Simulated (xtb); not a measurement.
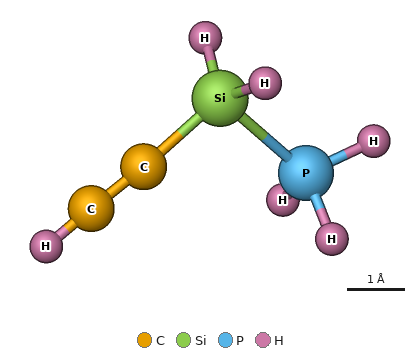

Fig. 1: The structure (ball-and-stick view, seen at a tilt).

# C$_{2}$H$_{6}$PSi (charge +1): energy and gradient calculation

C$_{2}$H$_{6}$PSi, charge +1, SMILES C#C[SiH2][PH3+], computed with GFN-FF (xtb 6.7.1).

The geometry comes from this level: GFN2-xTB.

The input (coord):
```
$coord
     -2.471591695659      2.232352368282     -3.868307171631  c
     -0.803114705705      1.774055988537     -2.386308355655  c
      1.860378677910      1.231440029112     -0.230470998159  si
      0.126290396909     -2.061124284129      2.295393631799  p
     -3.966837491769      2.606820497138     -5.132004825691  h
      2.254972389993      3.177782348432      1.685125477113  h
      4.032845625303     -0.069050592594     -1.325623979164  h
     -0.545677315747     -4.287221658938      1.124122482495  h
     -2.072916175147     -1.588428191315      3.606693486938  h
      1.585669191173     -3.016588710001      4.231380251956  h
$end
```

File .CHRG:
```
1
```

File .UHF:
```
0
```

Command:
```bash
xtb --grad --gff -- coord > coord.out 2> xtb.err
```

Log:
```
* xtb version 6.7.1
   ID    Z sym.   atoms
    1    6 c      1, 2
    2   14 si     3
    3   15 p      4
    4    1 h      5-10

           -------------------------------------------------
          |                Calculation Setup                |
           -------------------------------------------------

          program call               : xtb --grad --gff -- coord
          coordinate file            : coord
          omp threads                :                     1

          charge from .CHRG file: 1

          ==================== Thresholds ====================
          CN  :   150.00000
          rep :   500.00000
          disp:  2500.00000
          HB1 :   250.00000
          HB2 :   450.00000

          Pauling EN used:
          Z : 1  EN :  2.20
          Z : 6  EN :  2.55
          Z :14  EN :  1.90
          Z :15  EN :  2.19
          electric field strengths (au): 0.000

           -------------------------------------------------
          |           Force Field Initialization            |
           -------------------------------------------------

          distances ...
          ----------------------------------------
          generating topology and atomic info file ...
          pair mat ...
          computing topology distances matrix with Floyd-Warshall algo ...
          making topology EEQ charges ...
          #fragments for EEQ constrain: 1
          ----------------------------------------
          generating topology and atomic info file ...
          pair mat ...
          computing topology distances matrix with Floyd-Warshall algo ...
          making topology EEQ charges ...
          #fragments for EEQ constrain: 1
          rings ...
          # BATM   38
          # H in HB   6

  atom   neighbors  erfCN metchar sp-hybrid imet pi  qest     coordinates
    1  c       2    1.92   0.00         1    0    1   0.029   -2.471592    2.232352   -3.868307
    2  c       2    1.92   0.00         1    0    1   0.042   -0.803115    1.774056   -2.386308
    3  si      4    3.45   0.04         3    0    0   0.139    1.860379    1.231440   -0.230471
    4  p       4    3.47   0.00         3    0    0   0.030    0.126290   -2.061124    2.295394
    5  h       1    0.98   0.00         0    0    0   0.158   -3.966837    2.606820   -5.132005
    6  h       1    0.96   0.01         0    0    0   0.110    2.254972    3.177782    1.685125
    7  h       1    0.96   0.01         0    0    0   0.110    4.032846   -0.069051   -1.325624
    8  h       1    0.98   0.00         0    0    0   0.128   -0.545677   -4.287222    1.124122
    9  h       1    0.98   0.00         0    0    0   0.128   -2.072916   -1.588428    3.606693
   10  h       1    0.98   0.00         0    0    0   0.128    1.585669   -3.016589    4.231380

          #atoms :   10
          #bonds :   9
          #angl  :   14
          #tors  :   9
          #nmol  :   1
          #optfrag :   1
           -------------------------------------------------
          |                   G F N - F F                   |
          |          A general generic force-field          |
          |                  Version 1.0.3                  |
           -------------------------------------------------
          Number of HB bonds (bound hydrogen)     26
          Number of HB bonds (unbound hydrogen)   10
          Number of XB bonds                      0

 E+G (total)                   0 d,  0 h,  0 min,  0.000 sec
 distance/D3 list               ...        0 min,  0.000 sec (  1.201%)
 non bonded repulsion           ...        0 min,  0.000 sec (  5.953%)
 dCN                            ...        0 min,  0.000 sec (  3.989%)
 EEQ energy and q               ...        0 min,  0.000 sec ( 14.590%)
 D3                             ...        0 min,  0.000 sec (  9.556%)
 EEQ gradient                   ...        0 min,  0.000 sec (  2.702%)
 bonds                          ...        0 min,  0.000 sec (  8.096%)
 bend and torsion               ...        0 min,  0.000 sec ( 11.412%)
 bonded ATM                     ...        0 min,  0.000 sec (  3.779%)
 HB/XB (incl list setup)        ...        0 min,  0.000 sec ( 29.191%)

         :::::::::::::::::::::::::::::::::::::::::::::::::::::
         ::                     SUMMARY                     ::
         :::::::::::::::::::::::::::::::::::::::::::::::::::::
         :: total energy               0.007596238524 Eh    ::
         :: gradient norm              0.055758908402 Eh/a0 ::
         ::.................................................::
         :: bond energy               -1.416521880475 Eh    ::
         :: angle energy               0.016029086541 Eh    ::
         :: torsion energy             0.000000211251 Eh    ::
         :: repulsion energy           0.062302775422 Eh    ::
         :: electrostat energy         1.350171490905 Eh    ::
         :: dispersion energy         -0.004454254225 Eh    ::
         :: HB energy                 -0.000000001112 Eh    ::
         :: XB energy                  0.000000000000 Eh    ::
         :: bonded atm energy          0.000068810216 Eh    ::
         :: external energy            0.000000000000 Eh    ::
         :: add. restraining           0.000000000000 Eh    ::
         :: total charge               1.000000000000 e     ::
         :::::::::::::::::::::::::::::::::::::::::::::::::::::

           -------------------------------------------------
          |                Property Printout                |
           -------------------------------------------------

molecular dipole:
                 x           y           z       tot (Debye)
 q only:        0.081      -0.047       0.101       0.349

           -------------------------------------------------
          | TOTAL ENERGY                0.007596238524 Eh   |
          | GRADIENT NORM               0.055758908402 Eh/α |
           -------------------------------------------------
########################################################################
[WARNING] Runtime exception occurred
-1- gfnff_setup: Could not read topology file.
########################################################################

------------------------------------------------------------------------
------------------------------------------------------------------------
 total:
 *  cpu-time:     0 d,  0 h,  0 min,  0.003 sec
 * ratio c/w:     1.000 speedup
 SCF:
 *  cpu-time:     0 d,  0 h,  0 min,  0.000 sec
 * ratio c/w:     1.001 speedup
```

Standard error:
```
normal termination of xtb
```

Summary:

```csv
quantity,value
outcome,converged
total energy,0.007596 hartree
dispersion energy,−0.004454 hartree
largest force,2.048 eV/Å
hardware,"1 thread of Arm Neoverse V1, 24 GiB of memory available, shared host"
peak memory,0.078 GiB
```
